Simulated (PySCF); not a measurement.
# PBE/cc-pVTZ run of SiO2 (silicon dioxide molecule)

What is the vertical ionisation energy of SiO2 (silicon dioxide molecule) at PBE/cc-pVTZ? Input form: a Python script.

Program for the calculation: PySCF 2.14.0.

2 further runs of the same task are left out: 2 set aside as unsound or not needed.

**1. The system as given**

The species is SiO2 (3 atoms), meant as a singlet with charge 0. SMILES: `O=[Si]=O`. The shape is that of a PBE0-D4/def2-TZVP optimisation.

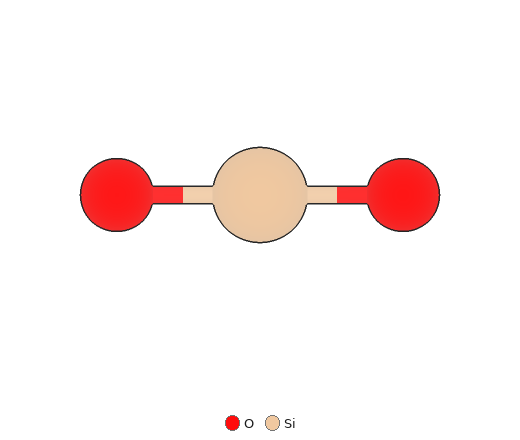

The structure, seen from a chosen angle (oxygen red, silicon light orange).

**2. The energy at PBE/cc-pVTZ**

job.py

```python
from pyscf import gto, dft

molecule = gto.M(
    atom='O 0.697730 1.229600 0.518760; Si -0.000010 0.000000 -0.000000; O -0.697730 -1.229610 -0.518760',
    charge=0,
    basis='cc-pvtz',
    verbose=3,
    spin=0,
    max_memory=1860,
)

mf = dft.RKS(molecule)
mf.xc = 'pbe'
mf.conv_tol = 1e-10
mf.grids.level = 5
mf.kernel()
if not mf.converged:
    mf = mf.newton().run(mf.mo_coeff, mf.mo_occ)

etot = mf.e_tot
print(f'total energy: {etot:.8f} hartree')
```

Run with:

```console
OMP_NUM_THREADS=1 python job.py
```

The log of the run:

```text
converged SCF energy = -439.723000525968
total energy: -439.72300053 hartree
```

It took 11 s on 1 thread of Arm Neoverse V2, shared host; peak memory 0.45 GiB.

**3. The doublet cation at the same level**

job.py

```python
from pyscf import gto, dft

system = gto.Mole()
system.atom = '''
O      0.697730     1.229600     0.518760
Si    -0.000010     0.000000     0.000000
O     -0.697730    -1.229610    -0.518760
'''
system.max_memory = 1860
system.verbose = 4
system.basis = 'cc-pvtz'
system.spin = 1
system.charge = 1
system.build()

calc0 = dft.UKS(system, xc='pbe')
calc0.conv_tol = 1e-10
calc0.grids.level = 5
calc0.kernel()
if not calc0.converged:
    calc0 = calc0.newton().run(calc0.mo_coeff, calc0.mo_occ)

etot = calc0.e_tot
print(f'total energy: {etot:.8f} hartree')
```

Run with:

```console
OMP_NUM_THREADS=1 python job.py
```

The log of the run:

```text
PySCF version 2.14.0

[INPUT] num. atoms = 3
[INPUT] num. electrons = 29
[INPUT] charge = 1
[INPUT] spin (= nelec alpha-beta = 2S) = 1
[INPUT] symmetry False subgroup None
[INPUT] Mole.unit = angstrom
[INPUT] Symbol           X                Y                Z      unit          X                Y                Z       unit  Magmom
[INPUT]  1 O      0.697730000000   1.229600000000   0.518760000000 AA    1.318518608893   2.323607242765   0.980314324379 Bohr   0.0
[INPUT]  2 Si    -0.000010000000   0.000000000000   0.000000000000 AA   -0.000018897261   0.000000000000   0.000000000000 Bohr   0.0
[INPUT]  3 O     -0.697730000000  -1.229610000000  -0.518760000000 AA   -1.318518608893  -2.323626140026  -0.980314324379 Bohr   0.0

nuclear repulsion = 89.9564389905779
number of shells = 27
number of NR pGTOs = 143
number of NR cGTOs = 94
basis = cc-pvtz
ecp = {}

[... 36 lines left out ...]
WARN: beta  nocc = 14  HOMO -0.429434703967163 >= LUMO -0.429434591547016
[... 1 line left out ...]
WARN: HOMO -0.429434591547017 >= LUMO -0.429434591547016
[... 50 lines left out ...]
converged SCF energy = -439.273823838238  <S^2> = 0.76288883  2S+1 = 2.0128476
total energy: -439.27382384 hartree
```

Run time: 18 s. Hardware: 1 thread of Arm Neoverse V2, shared host; peak memory 0.46 GiB.

**4. Outcome**

At PBE/cc-pVTZ:

```
                                          quantity          value
                        singlet SiO2: total energy  -439.72300 Eh
                       singlet SiO2: dipole moment         0.00 D
                         singlet SiO2: HOMO energy       -8.26 eV
                         singlet SiO2: LUMO energy       -4.22 eV
                       singlet SiO2: HOMO–LUMO gap        4.05 eV
                      doublet cation: total energy  -439.27382 Eh
doublet cation: HOMO energy (highest over α and β)      -16.51 eV
 doublet cation: LUMO energy (lowest over α and β)      -16.20 eV
                              doublet cation: ⟨S²⟩          0.763
vertical ionisation energy (to the doublet cation)      12.223 eV
```

In words: Removing an electron at fixed nuclei costs 12.22 eV (1179 kJ/mol). −ε(HOMO) before ionisation, 8.26 eV, is 3.96 eV below this ionisation energy. Mulliken charges (singlet SiO2) run from -0.33 on O1 to +0.66 on Si2.
